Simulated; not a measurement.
## Electronic structure of C$_{2}$H$_{3}$Al (SMILES C=[CH][Al]) in real space

Input

```
crystal:
  periodic: [false, false, false]
  atoms:
    - symbol: C
      position_ang: [0.176964, -0.705276, 0.491358]
    - symbol: C
      position_ang: [-0.453765, 0.374958, 0.007498]
    - symbol: Al
      position_ang: [0.283095, 0.506638, -1.819425]
    - symbol: H
      position_ang: [-1.158554, 0.887555, 0.658947]
    - symbol: H
      position_ang: [0.044975, -1.120494, 1.490904]
    - symbol: H
      position_ang: [0.901297, -1.266350, -0.119342]
basis:
  gaussian:
    orbitals: def2-TZVPD
hamiltonian:
  xc: {name: PBE0}
output: {forces: true, orbitals: {seedname: orbitals}}
```

Launched as:

```sh
dft run input.yaml --threads 2 --pin off --max-ram 4350MiB --events-out events.jsonl --progress --plain --runs-dir runs
```

Geometry: r2SCAN-D4/def2-TZVP.

Level of theory: isolated molecule in a Gaussian basis; Kohn-Sham density functional theory, functional PBE0.

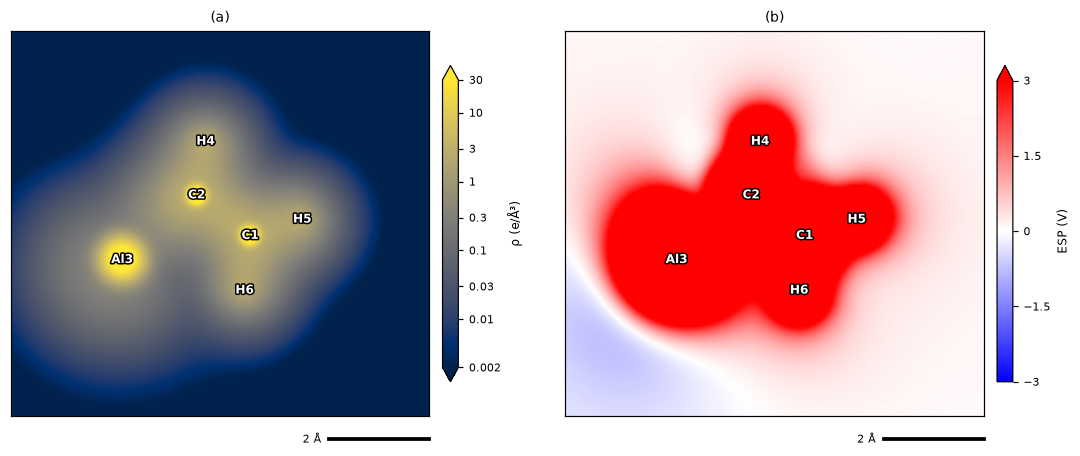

Figure 1. (a) total electron density; (b) molecular electrostatic potential on the molecular plane.

**Interpret the plot.**

- The section cuts through C, Al and H sites.
- C–C (1.34 Å): ρ is about 2.3 e/Å³ halfway.
- C–Al (1.97 Å): the density is about 0.68 e/Å³ at the midpoint.
- C–H (1.09 Å): ρ at the midpoint is about 2 e/Å³.
- In this plane, outside the dense part of the molecule, the potential is most negative (−0.7 V) near C2.

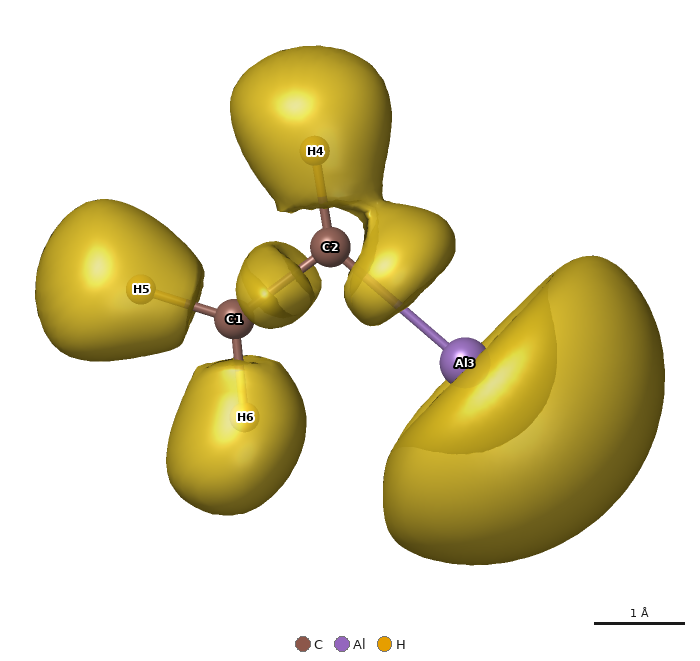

Figure 2. Isosurface of the ELF at 0.75 (yellow), seen across its widest extent. Only the valence region is drawn (cores and ρ < 0.01 e/Å³ removed).

**Identify the bonds, lone pairs and shells in this picture.**

At this value the surface marks out one region between bonded C–C atoms (shared pairs), three regions around hydrogen nuclei and one lobe on Al, pointing away from the bonds (lone pairs). Profiles from the grid: C–C (1.34 Å): the ELF peaks at about 0.90 between the atoms (a multiple bond). C–Al (1.97 Å): the ELF peaks at about 0.95 between the atoms: a shared but strongly polarised pair.

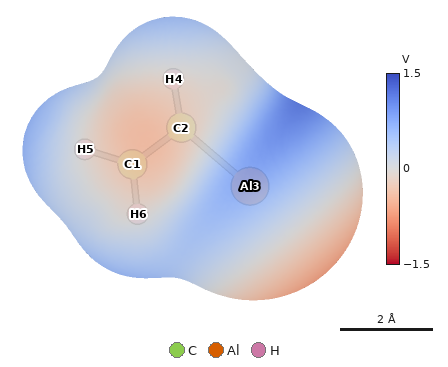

Figure 3. The electrostatic potential painted on the density surface at 0.001 e/bohr³, seen across its widest extent; red is negative and blue positive.

**Which sites attract a positive test charge, and which a negative one?**

A positive charge is drawn to the negative regions and a negative charge to the positive ones. The most negative region (about −0.7 V, or −16 kcal/mol for a unit charge) lies over H6, the most positive (about +1.1 V, or +25 kcal/mol for a unit charge) over Al3.

**How polar is the molecule by this calculation?**

Its dipole moment is 1.03 D.

Cost: the run behind this (6 atoms in its input) took 3.9 s (wall time) on 2 threads of Intel Xeon at 2.5 GHz (Skylake/Cascade Lake). The host was shared, and the program was a development build.
